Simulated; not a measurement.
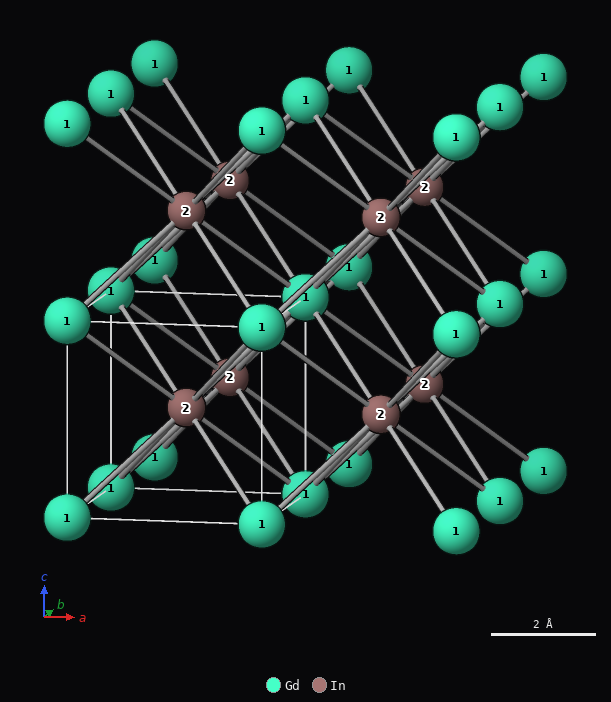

**Figure 1.** The structure (ball-and-stick view of the cell of the calculation, repeated 2 × 2 × 2, seen slightly off an axis; atoms are numbered from 1 in the order of the input). An atom can appear more than once, as a periodic image. Near neighbours in the periodic cell (some may lie outside the picture): Gd has 8 In at 3.33 Å; In has 8 Gd at 3.33 Å.

**GdIn: single-point calculation**

System: GdIn (2 atoms in the cell).
Method: DFT PBEsol, scalar-relativistic, plane waves, PAW, spin-polarised.

The structure was built on a prototype by a generator; it need not be a known phase. Figures and captions count atoms from 1; the log counts them from 0 in places.

Input:
```yaml
crystal:
  lattice:
    - [3.84272236, 0.0, 0.0]
    - [0.0, 3.84272236, 0.0]
    - [0.0, 0.0, 3.84272236]
  atoms:
    - { symbol: Gd, position: [0.0, 0.0, 0.0], spin: 7.0 }
    - { symbol: In, position: [0.5, 0.5, 0.5] }
basis:
  ecutwfc: 420
kpoints:
  mp_grid: { grid: [6, 6, 6] }
hamiltonian:
  xc: pbesol
scf:
  occupations: { method: gaussian, width: 0.1 }
  lower_state_search: "off"
output:
  forces: true
  stress: true
  eigenvalues: true
  populations: true
  hubbard: { sites: [{ species: Gd, l: f }] }
magnetization:
  spin_polarized: true
```

Machine: 8 threads of AMD EPYC (Zen 5), 32 GiB of memory available, shared host.

Launched with:
```bash
dft run input.yaml --threads 8 --pin off --max-ram 14336MiB --backend cpu --events-out ev --progress --plain --runs-dir out
```

Log:
```
Gd: projections on atomic orbitals take those of the free atom [Kr 4d10] 4f7 5s2 5p6 5d1 6s2, of charge +0.00 (hamiltonian.pseudopotentials.projection_atoms); the dataset's partial waves leave at most 2.5e-4 of an orbital's norm unspanned inside its sphere
Engine: dft, x86_64-unknown-linux-gnu
Pseudopotentials: kind: paw
Pseudopotential: Gd, paw, valence charge 18, recommended cutoff 420 eV (normal), Gd.paw
Pseudopotential: In, paw, valence charge 13, recommended cutoff 420 eV (normal), In.paw
Functional definition: PBEsol
  exchange = pbesol_x
  correlation = pbesol_c
Crystal: 2 atoms, lattice volume = 56.744 Å³
Basis set: ecut = 420 eV, 1141 PW (Γ), exchange–correlation on 54×54×54 points (8 copies of the dense FFT grid, shifted against one another)
Bands: 23, of which v1, the nominal top of the filled ones, is band 16 counted from 1 (15 counted from 0)
Symmetry: 48 space group operations
Space group: Pm-3m (ITA 221), of the structure as read, at distance tolerance 3.8e-5 Å
Magnetic group: BNS 221.92 (UNI 1594), of the structure as read, at distance tolerance 3.8e-5 Å
k-points: 20 of 216
Non-local potential: Gd, projectors of the file, l = 0: 3, l = 1: 2, l = 2: 2, l = 3: 3
Non-local potential: In, projectors of the file, l = 0: 2, l = 1: 2, l = 2: 2, l = 3: 2
PAW form: soft (Blöchl's): semilocal exchange-correlation on the pseudo side does not see the compensation charge
PAW frozen core: Gd, regenerated for the run's functional, and the local potential with it (the file was generated under x = pbe(κ = 0.804, μ = 0.2195149727645171), c = pbe(β = 0.06672455060314922))
PAW frozen core: In, regenerated for the run's functional, and the local potential with it (the file was generated under x = pbe(κ = 0.804, μ = 0.2195149727645171), c = pbe(β = 0.06672455060314922))
PAW one-centre angular grid: Gd, 590 points (default); XC on 64 Gauss nodes
PAW one-centre angular grid: In, 590 points (default); XC on 64 Gauss nodes
Initial density: superposition of atomic densities (chi_scale 0.1, normalization cell)
Starting moments: Σ|m| = 7 μB on 1 of 2 sites
Initial wavefunctions: pseudopotential atomic-orbital guess
Functional: x = pbesol(κ = 0.804, μ = 0.12345679012345678), c = pbesol(β = 0.046)
SCF iter   1: F=—  HF=-14751.947331 eV  |F-HF|=—  |Δ(HF+E_count)|=         —  Δρ=2.18e-1 (↑1.78e-1 ↓2.18e-1)  dr2=1.12e0  dr2_m=2.04e1  M=7.556 μB ∫|m|=7.593 μB  β_m=1.00  ethr=3.10e-3  ⟨swp⟩=5.2  Hψ=3616  notcnv=0
preconditioner: auto → Kerker (q_TF=auto, 2.467 Å⁻¹)  [metal: Δε(μ)=0.033 eV  Ē_g=11.842 eV  σ=0.100 eV  W_gap=0.18  n_scr=18 (ndim 8)  ℏωp=26.5 eV  f_vac=0.000  D(μ)=2.66/eV (n_scr^D=26)]
spin=Collinear: Kerker preconditioning applied to the charge; magnetization (m = ρ↑ − ρ↓) channel mixes plain (no charge-response kernel on spin).
SCF iter   2: F=—  HF=-14748.376447 eV  |F-HF|=—  |Δ(HF+E_count)|=    3.57e0  Δρ=2.39e-2 (↑1.22e-2 ↓2.39e-2)  dr2=4.69e-1  dr2_m=7.79e-2  M=6.944 μB ∫|m|=6.975 μB  β_m=0.30  ethr=3.10e-3  ⟨swp⟩=2.3  Hψ=2135  notcnv=0  defer=46
SCF iter   3: F=—  HF=-14751.719628 eV  |F-HF|=—  |Δ(HF+E_count)|=    3.34e0  Δρ=3.34e-2 (↑6.80e-3 ↓3.34e-2)  dr2=6.91e-1  dr2_m=1.56e-1  M=7.266 μB ∫|m|=7.345 μB  β_m=1.00  ethr=1.51e-3  ⟨swp⟩=2.4  Hψ=1908  notcnv=0  defer=47
SCF iter   4: F=—  HF=-14752.745993 eV  |F-HF|=—  |Δ(HF+E_count)|=    1.03e0  Δρ=1.07e-2 (↑1.05e-2 ↓1.07e-2)  dr2=3.06e-1  dr2_m=4.93e-4  M=7.161 μB ∫|m|=7.271 μB  β_m=0.30  ethr=1.51e-3  ⟨swp⟩=2.9  Hψ=1612  notcnv=0  defer=46
SCF iter   5: F=—  HF=-14753.557883 eV  |F-HF|=—  |Δ(HF+E_count)|=   8.12e-1  Δρ=5.41e-3 (↑5.41e-3 ↓2.39e-3)  dr2=2.51e-2  dr2_m=5.98e-3  M=7.081 μB ∫|m|=7.201 μB  β_m=0.30  ethr=9.86e-4  ⟨swp⟩=2.2  Hψ=1652  notcnv=0  defer=46
SCF iter   6: F=—  HF=-14753.976855 eV  |F-HF|=—  |Δ(HF+E_count)|=   4.19e-1  Δρ=7.50e-3 (↑2.45e-3 ↓7.50e-3)  dr2=1.35e-2  dr2_m=1.15e-2  M=7.034 μB ∫|m|=7.152 μB  β_m=0.30  ethr=8.09e-5  ⟨swp⟩=2.0  Hψ=1683  notcnv=0  defer=45
SCF iter   7: F=—  HF=-14754.183151 eV  |F-HF|=—  |Δ(HF+E_count)|=   2.06e-1  Δρ=2.17e-3 (↑2.17e-3 ↓2.13e-3)  dr2=6.00e-4  dr2_m=2.25e-3  M=7.059 μB ∫|m|=7.185 μB  β_m=1.00  ethr=4.35e-5  ⟨swp⟩=2.1  Hψ=1578  notcnv=0  defer=41
SCF iter   8: F=—  HF=-14754.287053 eV  |F-HF|=—  |Δ(HF+E_count)|=   1.04e-1  Δρ=1.56e-3 (↑7.06e-4 ↓1.56e-3)  dr2=2.70e-3  dr2_m=1.33e-4  M=7.050 μB ∫|m|=7.187 μB  β_m=1.00  ethr=1.94e-6  ⟨swp⟩=2.0  Hψ=1687  notcnv=0  defer=38
SCF iter   9: F=—  HF=-14754.332545 eV  |F-HF|=—  |Δ(HF+E_count)|=   4.55e-2  Δρ=1.01e-3 (↑8.63e-4 ↓1.01e-3)  dr2=1.93e-3  dr2_m=7.40e-6  M=7.046 μB ∫|m|=7.185 μB  β_m=1.00  ethr=1.94e-6  ⟨swp⟩=2.0  Hψ=1494  notcnv=0  defer=38
SCF iter  10: F=—  HF=-14754.356992 eV  |F-HF|=—  |Δ(HF+E_count)|=   2.44e-2  Δρ=6.92e-4 (↑2.45e-4 ↓6.92e-4)  dr2=3.08e-4  dr2_m=1.02e-4  M=7.038 μB ∫|m|=7.176 μB  β_m=0.30  ethr=1.94e-6  ⟨swp⟩=2.0  Hψ=1540  notcnv=0  defer=35
SCF iter  11: F=—  HF=-14754.369588 eV  |F-HF|=—  |Δ(HF+E_count)|=   1.26e-2  Δρ=8.42e-4 (↑2.34e-4 ↓8.42e-4)  dr2=6.12e-4  dr2_m=6.35e-5  M=7.045 μB ∫|m|=7.186 μB  β_m=1.00  ethr=9.92e-7  ⟨swp⟩=2.0  Hψ=1753  notcnv=0  defer=31
SCF iter  12: F=—  HF=-14754.375340 eV  |F-HF|=—  |Δ(HF+E_count)|=   5.75e-3  Δρ=3.24e-4 (↑3.24e-4 ↓3.20e-4)  dr2=2.24e-4  dr2_m=5.90e-7  M=7.045 μB ∫|m|=7.186 μB  β_m=1.00  ethr=9.92e-7  ⟨swp⟩=2.0  Hψ=1514  notcnv=0  defer=31
SCF iter  13: F=—  HF=-14754.378671 eV  |F-HF|=—  |Δ(HF+E_count)|=   3.33e-3  Δρ=3.15e-4 (↑2.74e-4 ↓3.15e-4)  dr2=2.13e-4  dr2_m=5.44e-7  M=7.045 μB ∫|m|=7.186 μB  β_m=0.30  ethr=7.22e-7  ⟨swp⟩=2.0  Hψ=1122  notcnv=0  defer=31
Mixer restart at iter 13: flushing history
spin-set hold released at iteration 13 (site moments contracting): the magnetisation degrees of freedom join the quasi-Newton model from the next iteration; the mixer history was flushed
SCF iter  14: F=—  HF=-14754.380327 eV  |F-HF|=—  |Δ(HF+E_count)|=   1.66e-3  Δρ=1.53e-4 (↑1.53e-4 ↓7.68e-5)  dr2=2.29e-5  dr2_m=3.79e-6  M=7.043 μB ∫|m|=7.185 μB  β_m=0.64  ethr=6.88e-7  ⟨swp⟩=2.0  Hψ=1118  notcnv=0  defer=31
SCF iter  15: F=—  HF=-14754.382408 eV  |F-HF|=—  |Δ(HF+E_count)|=   2.08e-3  Δρ=1.53e-3 (↑3.88e-4 ↓1.53e-3)  dr2=1.92e-3  dr2_m=1.84e-4  M=7.052 μB ∫|m|=7.196 μB  β_m=0.44  ethr=7.40e-8  ⟨swp⟩=2.5  Hψ=1915  notcnv=0  defer=31
SCF iter  16: F=—  HF=-14754.381995 eV  |F-HF|=—  |Δ(HF+E_count)|=   4.14e-4  Δρ=8.80e-5 (↑3.78e-5 ↓8.80e-5)  dr2=1.12e-5  dr2_m=6.14e-7  M=7.044 μB ∫|m|=7.186 μB  β_m=0.67  ethr=7.40e-8  ⟨swp⟩=2.5  Hψ=1767  notcnv=0  defer=31
SCF iter  17: F=—  HF=-14754.381993 eV  |F-HF|=—  |Δ(HF+E_count)|=   1.74e-6  Δρ=2.64e-5 (↑2.54e-5 ↓2.64e-5)  dr2=1.96e-6  dr2_m=7.76e-8  M=7.044 μB ∫|m|=7.186 μB  β_m=0.75  ethr=3.60e-8  ⟨swp⟩=1.6  Hψ=1074  notcnv=0  defer=31
SCF iter  18: F=—  HF=-14754.381993 eV  |F-HF|=—  |Δ(HF+E_count)|=   1.48e-7  Δρ=4.09e-5 (↑6.47e-6 ↓4.09e-5)  dr2=6.40e-7  dr2_m=2.34e-7  M=7.044 μB ∫|m|=7.185 μB  β_m=0.87  ethr=6.32e-9  ⟨swp⟩=2.2  Hψ=1502  notcnv=0  defer=31
SCF iter  19: F=-14754.381993 eV  HF=-14754.381993 eV  |F-HF|=5.61e-8  |Δ(HF+E_count)|=   6.65e-8  Δρ=8.78e-6 (↑1.91e-6 ↓8.78e-6)  dr2=3.99e-8  dr2_m=8.21e-9  M=7.044 μB ∫|m|=7.185 μB  ethr=3.23e-10  ⟨swp⟩=6.1  Hψ=3872  notcnv=0
SCF 1 converged in 19 iterations: F = -14754.381993 eV  dr2 = 3.99e-8
  greatest PAW one-centre occupation: 0.999 electrons in one spin orbital (limit 2), on the Gd atom at site 0 (counted from 0), in its partial waves of l = 0
```

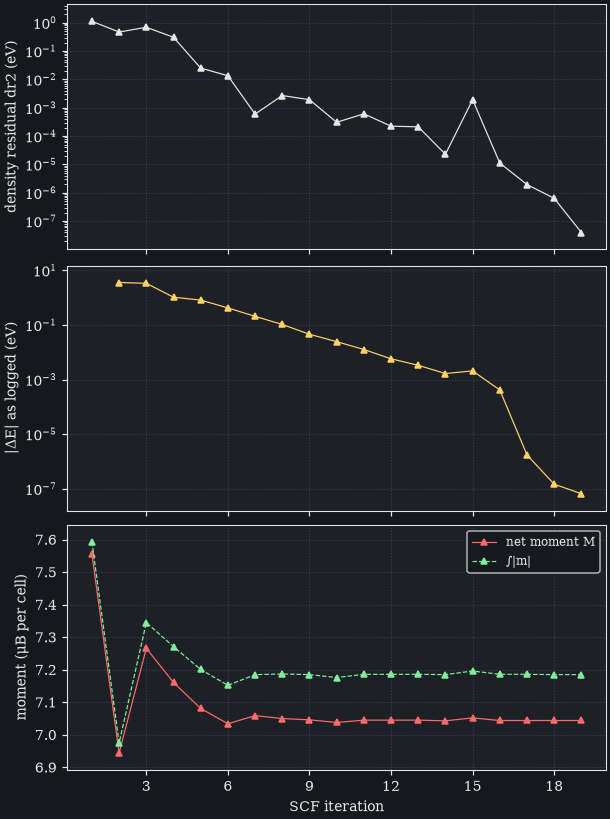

**Figure 2.** Convergence of the self-consistent field: density residual dr2, size of the energy change and magnetic moment against the SCF iteration. The residual falls unevenly and jumps up by a factor of two or more 2 times on the way down. The net moment goes from 7.6 to 7.0 μB per cell.

```
SCF converged after 19 iterations
Magnetization: 7.0436 μB (19.0218 up, 11.9782 down)
Absolute magnetization: 7.1851 μB (∫|ρ↑−ρ↓|, with the PAW one-centre terms)
Spin contamination: 0.0750 ħ² per cell (⟨S²⟩ above its minimum at these occupations)
Per-site moments (μB) at R_I (Å): [(6.9952891936147275, 1.3727567631733275), (-0.057389864252155684, 1.3727567631733275)]
Free energy (F): -14754.381993 eV
Harris-Foulkes:  -14754.381993 eV  (|F-HF|=5.61e-8)
Internal energy: -14754.373796 eV  (E = F + TS)
E sigma→0 (E₀):  -14754.377894 eV
Entropy (-TS):   -0.008197 eV (-4.099 meV/atom)
Fermi energy:    11.838460 eV
--- Per-component energies (eV) ---
  E_band       = -40.519218
  E_kinetic    = 642.795176
  E_local      = -3136.982678  (includes V_loc(G=0)·N_el)
  E_nonlocal   = 663.468981
  E_hartree    = 1275.038607
  E_xc         = -444.076587
  E_vxc        = -350.889383  (∫ρ·V_xc dr)
  E_paw        = -10431.527151  (= ΣΔE_a)
  E_vpaw       = -408.979585  (= ΣTr[D̂ρ^β])
  E_aug_tail   = 0.000025  (compensation charges beyond the density's cutoff)
  E_ewald      = -3323.987242
  E_core_change = 0.897073  (= ΣΔE_core)
  E_smearing   = -0.008197  (= −TS)
  E_closure    = -0.000000  (closes the sum)
  Σ components = -14754.381993   (vs F -14754.381993, Δ=0.00e0)
--- Forces (eV/Å), atoms counted from 1 ---
  atom   1  Gd    -0.00000000     0.00000000     0.00000000
  atom   2  In    -0.00000000     0.00000000     0.00000000
  max |Σ_I F_I| component: 7.63e-30 eV/Å
--- Stress (GPa, compression-positive) ---
       -3.979441       0.000000       0.000000
        0.000000      -3.979441       0.000000
        0.000000       0.000000      -3.979441
  P = ⅓ Tr σ = -3.9794 GPa (-39.794 kbar)
--- Band table (eV; the first three rows and the last of 40) ---
  k-point 0 ↑: bands = ["-33.4274", "-10.7843", "-10.7843", "-10.7843", "-2.3809", "-2.3809", "-2.3140", "-2.3140", "-2.3140", "4.0793", "7.2202", "7.2202", "7.2202", "7.2289", "7.2289", "7.2289", "7.2798", "11.2913", "11.2913", "14.9174", "14.9174", "14.9174", "15.2003"]
  k-point 1 ↑: bands = ["-33.4251", "-10.8418", "-10.7803", "-10.7803", "-2.3781", "-2.3530", "-2.3179", "-2.3179", "-2.3126", "4.4280", "7.2064", "7.2248", "7.2257", "7.2257", "7.2357", "7.2357", "7.2792", "10.9207", "11.3873", "13.6546", "13.6546", "14.1582", "15.2174"]
  k-point 2 ↑: bands = ["-33.4204", "-10.9543", "-10.7722", "-10.7722", "-2.3723", "-2.3255", "-2.3255", "-2.3097", "-2.2969", "5.3912", "7.1889", "7.2168", "7.2319", "7.2319", "7.2554", "7.2554", "7.2778", "9.2557", "11.5993", "12.7015", "12.7015", "14.9827", "15.2518"]
  k-point 19 ↓: bands = ["-30.3396", "-8.7335", "-8.7335", "-8.7335", "-2.3514", "-2.3514", "-2.3514", "-2.2226", "-2.2226", "8.9697", "9.6333", "9.6333", "9.6333", "12.3003", "12.3003", "12.3003", "12.3826", "12.3826", "12.3826", "12.5905", "16.3883", "16.3883", "16.3883"]
--- Löwdin populations: 2 sites ---
  site symbol       q [e]    m [muB]
     0     Gd     17.5895     7.1539
     1     In     13.3766    -0.1068
  spilling = 0.001093 (of n_electrons = 31.000000)
--- Occupation matrices: 1 shell (Löwdin-built; ε = 2.00e-2, provisional) ---
  Gd0 f_4F: site group Oh (m-3m)
  Gd0 f_4F up     Tr n = 6.9946  λ = 0.998 0.999 0.999 0.999 1.000 1.000 1.000  [7× z3 0.14 (T1u 0.43) T1u(0.43)]
  Gd0 f_4F dn     Tr n = 0.1801  λ = 0.012 0.012 0.012 0.031 0.031 0.031 0.053  [6× z3 0.17 (T1u 0.50) T1u(0.50) | xyz 1.00 (A2u 1.00) A2u(1.00)]
  Tr n, λ and their labels are of the run-group-symmetrised matrices; stabiliser: 48 of 96 elements of G0×{1,Θ} (closed), max defect 3.8e-15 at τ = 4.2e-3
```

File populations.tsv:
```
# site	symbol	l	j	q_up	q_dn
# orbitals = lowdin
# n_electrons = 31.000000
# spilling = 0.001093
# projection_atom_Gd: [Kr 4d10] 4f7 5s2 5p6 5d1 6s2
0	Gd	0_5S	-	0.975946	0.979715
0	Gd	0_6S	-	0.220076	0.198994
0	Gd	1_5P	-	2.986595	2.978699
0	Gd	2_5D	-	1.194481	0.880304
0	Gd	3_4F	-	6.994615	0.180067
1	In	0_5S	-	0.594143	0.629755
1	In	1_5P	-	1.053075	1.125367
1	In	2_4D	-	4.987706	4.986572
```

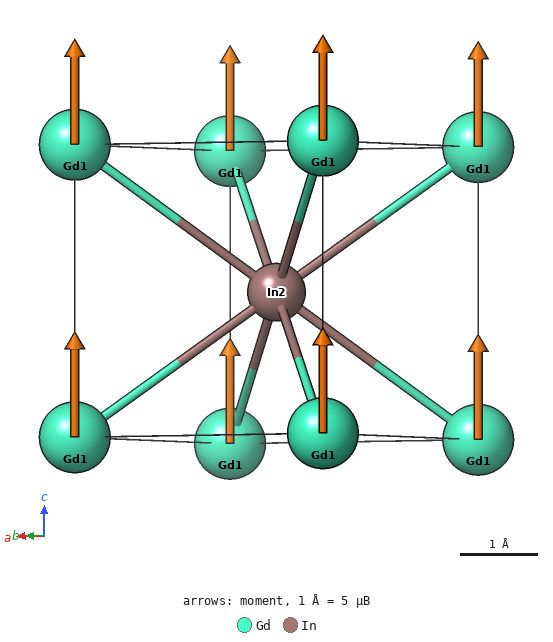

**Figure 3.** Magnetic moments of the sites as orange arrows (ball-and-stick view of the cell of the calculation, seen at an oblique angle; atoms are numbered from 1 in the order of the input); small moments hardly show. The run is collinear, so the axis drawn is arbitrary. Site moments: Gd1 (7.00 μB); In2 (−0.06 μB). They are counted near the atoms and needn't add up to the moment of the cell.

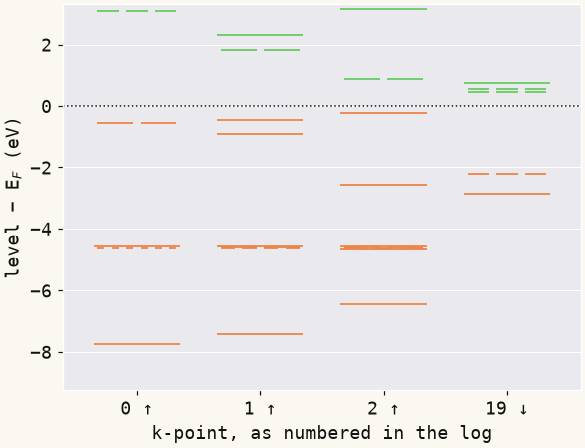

**Figure 4.** Kohn–Sham levels near the Fermi level (dotted) at the few k-points that the log prints; levels within 0.02 eV of each other stand side by side. The system is metallic on the full mesh.

Results in brief:

```csv
quantity,value
outcome,converged
space group (tolerance 0.01 Å),Pm-3m (221)
electrons treated,31
free energy,−14754.3820 eV
Fermi energy,11.838 eV
gap on the k-point mesh,none (metallic)
net moment of the cell,7.04 μB
integrated absolute moment,7.19 μB
pressure,−3.98 GPa
largest force (length of the vector),under 0.001 eV/Å
wall time,0.67 s (CPU time 3.2 s)
peak memory,0.47 GiB
```

Notes:

The electronic state found may not be the lowest one.
